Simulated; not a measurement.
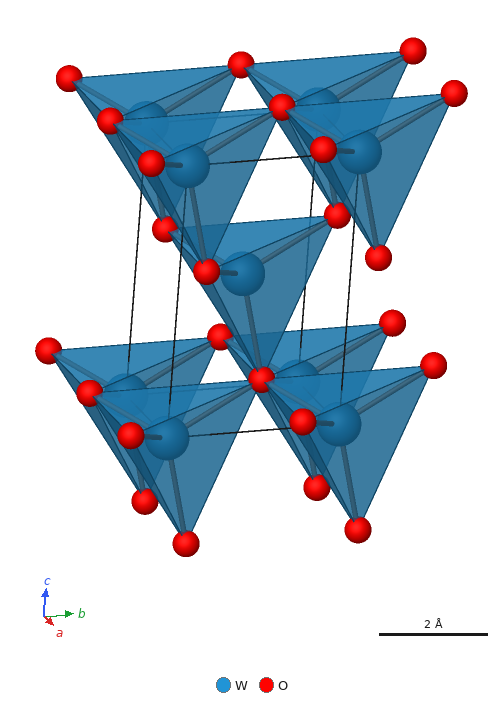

Figure 1. The input geometry (polyhedral view of the reduced cell, seen slightly off an axis; polyhedra are completed across the faces of the cell). An atom can appear more than once, as a periodic image.

# Single-point calculation of WO (part 1 of 2)

- system: WO (F-43m, 4 atoms in the cell)
- method: DFT r2SCAN+U, scalar-relativistic, plane waves, PAW, Ueff = 6.2 eV on W d, spin-polarised

The structure was built on a prototype by a generator; it need not be a known phase. It belongs to a series of runs on one base structure; here: antiferromagnetic, doubled cell, propagation vector (0, 0, 1/2). Figures and captions count atoms from 1; the log counts them from 0 in places.

## The input
```yaml
crystal:
  lattice:
    - [0.0, 2.3991320505, 2.3991320505]
    - [2.3991320505, 0.0, 2.3991320505]
    - [4.798264101, 4.798264101, 0.0]
  atoms:
    - { symbol: W, position: [0.0, 1.0, 1.0], spin: 1.0 }
    - { symbol: O, position: [0.25, 0.25, 0.125] }
    - { symbol: W, position: [0.0, 1.0, 0.5], spin: -1.0 }
    - { symbol: O, position: [0.25, 0.25, 0.625] }
basis:
  ecutwfc: 500
kpoints:
  mp_grid: { grid: [10, 10, 5] }
hamiltonian:
  xc: r2scan
  hubbard: { sites: [{ species: W, l: d, u_eff: 6.2 }] }
scf:
  occupations: { method: gaussian, width: 0.02 }
output:
  forces: true
  stress: true
  eigenvalues: true
  populations: true
  write_density: true
  write_potential: true
  elf: true
  volumetric_format: npy
magnetization:
  spin_polarized: true
```

Launch command:
```bash
dft run input.yaml --threads 1 --pin off --max-ram 2560MiB --backend cpu --events-out ev --progress --plain --runs-dir out
```

## Output
```
W: projections on atomic orbitals take those of the free atom [Kr 4d10 4f14] 5s2 5p6 5d4 6s2, of charge +0.00 (hamiltonian.pseudopotentials.projection_atoms); the dataset's partial waves leave at most 6.5e-5 of an orbital's norm unspanned inside its sphere
O: projections on atomic orbitals take those of the free atom [He] 2s2 2p4, of charge +0.00 (hamiltonian.pseudopotentials.projection_atoms); the dataset's partial waves leave at most 1.9e-8 of an orbital's norm unspanned inside its sphere
Engine: dft, x86_64-unknown-linux-gnu
Pseudopotentials: kind: paw
Pseudopotential: W, paw, valence charge 14, recommended cutoff 500 eV (meta_gga), W.paw
Pseudopotential: O, paw, valence charge 6, recommended cutoff 500 eV (meta_gga), O.paw
Functional definition: r2SCAN
  parameter k0 = 0.174
  parameter k1 = 0.065
  parameter a1 = 4.9479
  exchange = r2scan_x(k0 = k0, k1 = k1, a1 = a1)
  correlation = r2scan_c
Crystal: 4 atoms, lattice volume = 55.236 Å³
Basis set: ecut = 500 eV, 1425 PW (Γ), exchange–correlation on 100×100×200 points (64 copies of the dense FFT grid, shifted against one another)
Bands: 26, of which v1, the nominal top of the filled ones, is band 20 counted from 1 (19 counted from 0)
Symmetry: 6 space group operations
Space group: R3m (ITA 160), of the structure as read, at distance tolerance 3.8e-5 Å
Magnetic group: BNS 160.68 (UNI 1298), of the structure as read, at distance tolerance 3.8e-5 Å
k-points: 58 of 500 (time reversal used)
Non-local potential: W, projectors of the file, l = 0: 3, l = 1: 2, l = 2: 2, l = 3: 1
Non-local potential: O, projectors of the file, l = 0: 2, l = 1: 2, l = 2: 1
PAW form: soft (Blöchl's): semilocal exchange-correlation on the pseudo side does not see the compensation charge
PAW frozen core: W, regenerated for the run's functional (the file was generated under x = pbe(κ = 0.804, μ = 0.2195149727645171), c = pbe(β = 0.06672455060314922))
PAW frozen core: O, regenerated for the run's functional (the file was generated under x = pbe(κ = 0.804, μ = 0.2195149727645171), c = pbe(β = 0.06672455060314922))
PAW one-centre angular grid: W, 590 points (default); XC on 160 Gauss nodes
PAW one-centre angular grid: O, 302 points (default); XC on 160 Gauss nodes
Initial density: superposition of atomic densities (chi_scale 0.1, normalization cell, long waves kept (reshape's long-wave potential 0.00 eV rms))
Starting moments: Σ|m| = 2 μB on 2 of 4 sites
Starting magnetic order: antiferromagnet; a translation exchanges its spin sublattices: spin-degenerate at every k-point
Initial wavefunctions: pseudopotential atomic-orbital guess
Functional: x = r2scan, c = r2scan; τ floored in thin density (d = 2e-4 eV/Å³)
iter 1 solved again at ethr=2.56e-3 eV; its pass at ethr=3.10e-3 eV (dr2=1.02e0 eV) is discarded
SCF iter   1: F=—  HF=-21911.894913 eV  |F-HF|=—  |Δ(HF+E_count)|=         —  Δρ=4.09e-2 (↑4.09e-2 ↓4.09e-2)  dr2=1.03e0  dr2_τ=1.52e-1  dr2_m=5.42e-1  M=0.000 μB ∫|m|=3.731 μB  β_m=1.00  ethr=2.56e-3  ⟨swp⟩=1.0  Hψ=8483  notcnv=0
preconditioner: auto → none  [insulator: Δε(μ)=0.045 eV  Ē_g=10.747 eV  σ=0.020 eV  W_gap=0.89  n_scr=16 (ndim 8)  ℏωp=24.5 eV  f_vac=0.000  D(μ)=0.64/eV (n_scr^D=2)  ε∞_Penn≈6.2]
SCF iter   2: F=—  HF=-21914.858650 eV  |F-HF|=—  |Δ(HF+E_count)|=    2.96e0  Δρ=2.29e-2 (↑2.29e-2 ↓2.29e-2)  dr2=2.44e-1  dr2_τ=2.54e-2  dr2_m=1.18e-1  M=0.000 μB ∫|m|=4.620 μB  β_m=1.00  ethr=2.56e-3  ⟨swp⟩=2.9  Hψ=3113  notcnv=0  defer=2  κ⁻¹=1.0e0(r=1)
SCF iter   3: F=—  HF=-21916.156615 eV  |F-HF|=—  |Δ(HF+E_count)|=    1.30e0  Δρ=1.32e-2 (↑1.32e-2 ↓1.32e-2)  dr2=1.24e-1  dr2_τ=4.24e-3  dr2_m=1.33e-2  M=0.000 μB ∫|m|=4.902 μB  β_m=1.00  ethr=6.09e-4  ⟨swp⟩=3.0  Hψ=3402  notcnv=0  defer=76  κ⁻¹=3.3e-2(r=2)
SCF iter   4: F=—  HF=-21916.841992 eV  |F-HF|=—  |Δ(HF+E_count)|=   6.85e-1  Δρ=2.95e-3 (↑2.95e-3 ↓2.95e-3)  dr2=7.19e-3  dr2_τ=4.22e-4  dr2_m=1.94e-3  M=0.000 μB ∫|m|=5.048 μB  β_m=1.00  ethr=3.10e-4  ⟨swp⟩=2.4  Hψ=2791  notcnv=0  defer=75  κ⁻¹=3.0e-3(r=3)
SCF iter   5: F=—  HF=-21917.166965 eV  |F-HF|=—  |Δ(HF+E_count)|=   3.25e-1  Δρ=2.14e-3 (↑2.14e-3 ↓2.14e-3)  dr2=1.43e-3  dr2_τ=2.14e-4  dr2_m=1.47e-3  M=0.000 μB ∫|m|=5.157 μB  β_m=1.00  ethr=1.80e-5  ⟨swp⟩=2.7  Hψ=2730  notcnv=0  defer=82  κ⁻¹=5.8e-4(r=4)
SCF iter   6: F=—  HF=-21917.346414 eV  |F-HF|=—  |Δ(HF+E_count)|=   1.79e-1  Δρ=2.05e-3 (↑2.05e-3 ↓2.05e-3)  dr2=2.42e-3  dr2_τ=1.84e-4  dr2_m=1.26e-3  M=0.000 μB ∫|m|=5.256 μB  β_m=1.00  ethr=3.57e-6  ⟨swp⟩=2.3  Hψ=3169  notcnv=0  defer=81  κ⁻¹=2.7e-5(r=5)
SCF iter   7: F=—  HF=-21917.448035 eV  |F-HF|=—  |Δ(HF+E_count)|=   1.02e-1  Δρ=1.66e-3 (↑1.66e-3 ↓1.66e-3)  dr2=1.56e-3  dr2_τ=9.98e-5  dr2_m=8.87e-4  M=0.000 μB ∫|m|=5.340 μB  β_m=1.00  ethr=3.57e-6  ⟨swp⟩=2.6  Hψ=3046  notcnv=0  defer=81  κ⁻¹=1.3e-5(r=6)
SCF iter   8: F=—  HF=-21917.508905 eV  |F-HF|=—  |Δ(HF+E_count)|=   6.09e-2  Δρ=1.38e-3 (↑1.38e-3 ↓1.38e-3)  dr2=6.97e-4  dr2_τ=8.01e-5  dr2_m=7.31e-4  M=0.000 μB ∫|m|=5.417 μB  β_m=1.00  ethr=3.57e-6  ⟨swp⟩=2.3  Hψ=2972  notcnv=0  defer=81  κ⁻¹=2.3e-7(r=7)
SCF iter   9: F=—  HF=-21917.548134 eV  |F-HF|=—  |Δ(HF+E_count)|=   3.92e-2  Δρ=1.17e-3 (↑1.17e-3 ↓1.17e-3)  dr2=2.15e-4  dr2_τ=6.43e-5  dr2_m=6.15e-4  M=0.000 μB ∫|m|=5.486 μB  β_m=1.00  ethr=1.74e-6  ⟨swp⟩=2.3  Hψ=3133  notcnv=0  defer=84  κ⁻¹=1.4e-7(r=8)
SCF iter  10: F=—  HF=-21917.575599 eV  |F-HF|=—  |Δ(HF+E_count)|=   2.75e-2  Δρ=1.10e-3 (↑1.10e-3 ↓1.10e-3)  dr2=1.12e-4  dr2_τ=6.36e-5  dr2_m=5.75e-4  M=0.000 μB ∫|m|=5.552 μB  β_m=1.00  ethr=5.37e-7  ⟨swp⟩=3.0  Hψ=3354  notcnv=0  defer=84  κ⁻¹=9.3e-7(r=8)
SCF iter  11: F=—  HF=-21917.596315 eV  |F-HF|=—  |Δ(HF+E_count)|=   2.07e-2  Δρ=9.95e-4 (↑9.95e-4 ↓9.95e-4)  dr2=4.86e-5  dr2_τ=5.03e-5  dr2_m=4.85e-4  M=0.000 μB ∫|m|=5.612 μB  β_m=1.00  ethr=2.80e-7  ⟨swp⟩=3.0  Hψ=3439  notcnv=0  defer=84  κ⁻¹=2.2e-7(r=8)
SCF iter  12: F=—  HF=-21917.612926 eV  |F-HF|=—  |Δ(HF+E_count)|=   1.66e-2  Δρ=1.03e-3 (↑1.03e-3 ↓1.03e-3)  dr2=2.97e-4  dr2_τ=5.19e-5  dr2_m=4.52e-4  M=0.000 μB ∫|m|=5.669 μB  β_m=1.00  ethr=1.22e-7  ⟨swp⟩=3.0  Hψ=3448  notcnv=0  defer=84  κ⁻¹=1.9e-5(r=8)
SCF iter  13: F=—  HF=-21917.626814 eV  |F-HF|=—  |Δ(HF+E_count)|=   1.39e-2  Δρ=1.36e-3 (↑1.36e-3 ↓1.36e-3)  dr2=1.50e-3  dr2_τ=5.47e-5  dr2_m=4.63e-4  M=0.000 μB ∫|m|=5.722 μB  β_m=1.00  ethr=1.22e-7  ⟨swp⟩=3.0  Hψ=3417  notcnv=0  defer=85  κ⁻¹=1.6e-5(r=8)
SCF iter  14: F=—  HF=-21917.638445 eV  |F-HF|=—  |Δ(HF+E_count)|=   1.16e-2  Δρ=1.51e-3 (↑1.51e-3 ↓1.51e-3)  dr2=2.33e-3  dr2_τ=4.66e-5  dr2_m=4.18e-4  M=0.000 μB ∫|m|=5.770 μB  β_m=1.00  ethr=1.22e-7  ⟨swp⟩=3.0  Hψ=3388  notcnv=0  defer=85  κ⁻¹=1.9e-5(r=8)
SCF iter  15: F=—  HF=-21917.648335 eV  |F-HF|=—  |Δ(HF+E_count)|=   9.89e-3  Δρ=1.79e-3 (↑1.79e-3 ↓1.79e-3)  dr2=3.85e-3  dr2_τ=4.88e-5  dr2_m=4.16e-4  M=0.000 μB ∫|m|=5.813 μB  β_m=0.30  ethr=1.22e-7  ⟨swp⟩=2.9  Hψ=3291  notcnv=0  defer=85
Mixer restart at iter 15: flushing history
spin-set hold released at iteration 15 (site moments contracting): the magnetisation degrees of freedom join the quasi-Newton model from the next iteration; the mixer history was flushed
SCF iter  16: F=—  HF=-21917.655340 eV  |F-HF|=—  |Δ(HF+E_count)|=   7.01e-3  Δρ=1.64e-3 (↑1.64e-3 ↓1.64e-3)  dr2=2.21e-3  dr2_τ=2.45e-5  dr2_m=5.45e-4  M=0.000 μB ∫|m|=5.838 μB  β_m=0.30  ethr=1.22e-7  ⟨swp⟩=3.0  Hψ=3373  notcnv=0  defer=85  κ⁻¹=1.0e0(r=1)
SCF iter  17: F=—  HF=-21917.676729 eV  |F-HF|=—  |Δ(HF+E_count)|=   2.14e-2  Δρ=1.52e-3 (↑1.52e-3 ↓1.52e-3)  dr2=2.80e-4  dr2_τ=1.68e-5  dr2_m=9.86e-4  M=0.000 μB ∫|m|=5.948 μB  β_m=0.30  ethr=1.22e-7  ⟨swp⟩=3.9  Hψ=4567  notcnv=0  defer=85  κ⁻¹=7.5e-3(r=2)
SCF iter  18: F=—  HF=-21917.683813 eV  |F-HF|=—  |Δ(HF+E_count)|=   7.08e-3  Δρ=1.20e-3 (↑1.20e-3 ↓1.20e-3)  dr2=6.71e-5  dr2_τ=6.58e-6  dr2_m=6.80e-4  M=0.000 μB ∫|m|=6.017 μB  β_m=0.30  ethr=1.22e-7  ⟨swp⟩=3.2  Hψ=3766  notcnv=0  defer=84  κ⁻¹=3.5e-3(r=3)
SCF iter  19: F=—  HF=-21917.687137 eV  |F-HF|=—  |Δ(HF+E_count)|=   3.32e-3  Δρ=6.78e-4 (↑6.78e-4 ↓6.78e-4)  dr2=4.37e-5  dr2_τ=2.61e-6  dr2_m=2.19e-4  M=0.000 μB ∫|m|=6.069 μB  β_m=0.30  ethr=1.22e-7  ⟨swp⟩=3.1  Hψ=3531  notcnv=0  defer=84  κ⁻¹=2.9e-3(r=4)
SCF iter  20: F=—  HF=-21917.688149 eV  |F-HF|=—  |Δ(HF+E_count)|=   1.01e-3  Δρ=1.54e-4 (↑1.54e-4 ↓1.54e-4)  dr2=3.38e-6  dr2_τ=4.51e-7  dr2_m=1.08e-5  M=0.000 μB ∫|m|=6.096 μB  β_m=0.30  ethr=1.09e-7  ⟨swp⟩=3.0  Hψ=3432  notcnv=0  defer=85  κ⁻¹=8.4e-4(r=5)
SCF iter  21: F=—  HF=-21917.688217 eV  |F-HF|=—  |Δ(HF+E_count)|=   6.87e-5  Δρ=9.37e-5 (↑9.37e-5 ↓9.37e-5)  dr2=9.24e-7  dr2_τ=9.92e-8  dr2_m=3.99e-6  M=0.000 μB ∫|m|=6.102 μB  β_m=0.30  ethr=8.45e-9  ⟨swp⟩=3.0  Hψ=3121  notcnv=0  defer=83  κ⁻¹=2.4e-4(r=6)
SCF iter  22: F=—  HF=-21917.688246 eV  |F-HF|=—  |Δ(HF+E_count)|=   2.85e-5  Δρ=3.27e-5 (↑3.27e-5 ↓3.27e-5)  dr2=2.05e-7  dr2_τ=1.51e-8  dr2_m=4.45e-7  M=0.000 μB ∫|m|=6.105 μB  β_m=0.30  ethr=2.31e-9  ⟨swp⟩=3.0  Hψ=3120  notcnv=0  defer=83  κ⁻¹=5.1e-5(r=7)
SCF iter  23: F=—  HF=-21917.688250 eV  |F-HF|=—  |Δ(HF+E_count)|=   3.83e-6  Δρ=2.12e-5 (↑2.12e-5 ↓2.12e-5)  dr2=1.83e-7  dr2_τ=4.15e-9  dr2_m=1.69e-7  M=0.000 μB ∫|m|=6.108 μB  β_m=0.30  ethr=2.50e-10  ⟨swp⟩=16.8  Hψ=12760  notcnv=0  κ⁻¹=1.2e-5(r=8)
iter 24 did not close the SCF: its close was put off for a magnetic moment that had not settled (scf_convergence_deferred on its scf_iter line)
SCF iter  24: F=-21917.688250 eV  HF=-21917.688250 eV  |F-HF|=9.94e-8  |Δ(HF+E_count)|=   4.77e-7  Δρ=8.39e-6 (↑8.39e-6 ↓8.39e-6)  dr2=2.20e-8  dr2_τ=2.42e-9  dr2_m=2.64e-8  M=0.000 μB ∫|m|=6.107 μB  β_m=0.30  ethr=2.50e-10  ⟨swp⟩=8.6  Hψ=10493  notcnv=0  κ⁻¹=1.6e-6(r=8)
iter 25 did not close the SCF: its close was put off for a magnetic moment that had not settled (scf_convergence_deferred on its scf_iter line)
SCF iter  25: F=-21917.688250 eV  HF=-21917.688250 eV  |F-HF|=5.72e-8  |Δ(HF+E_count)|=   6.08e-8  Δρ=5.60e-6 (↑5.60e-6 ↓5.60e-6)  dr2=4.28e-9  dr2_τ=4.01e-10  dr2_m=1.43e-8  M=0.000 μB ∫|m|=6.108 μB  β_m=0.30  ethr=5.51e-11  ⟨swp⟩=6.8  Hψ=9673  notcnv=0  κ⁻¹=6.3e-6(r=8)
SCF iter  26: F=-21917.688250 eV  HF=-21917.688250 eV  |F-HF|=5.11e-9  |Δ(HF+E_count)|=   1.19e-7  Δρ=1.75e-6 (↑1.75e-6 ↓1.75e-6)  dr2=9.84e-10  dr2_τ=3.20e-11  dr2_m=8.16e-10  M=0.000 μB ∫|m|=6.108 μB  ethr=1.07e-11  ⟨swp⟩=6.3  Hψ=9432  notcnv=0
SCF 1 converged in 26 iterations: F = -21917.688250 eV  dr2 = 9.84e-10
  greatest PAW one-centre occupation: 0.999 electrons in one spin orbital (limit 2), on the W atom at site 2 (counted from 0), in its partial waves of l = 0
```

Time and hardware: the r2SCAN+U single point behind this (4 atoms in its input) took 2.5 min of wall time on one thread of Intel Xeon at 2.5 GHz (Skylake/Cascade Lake), with a peak memory of 0.69 GiB. The host was shared with other jobs. The program was a development build.
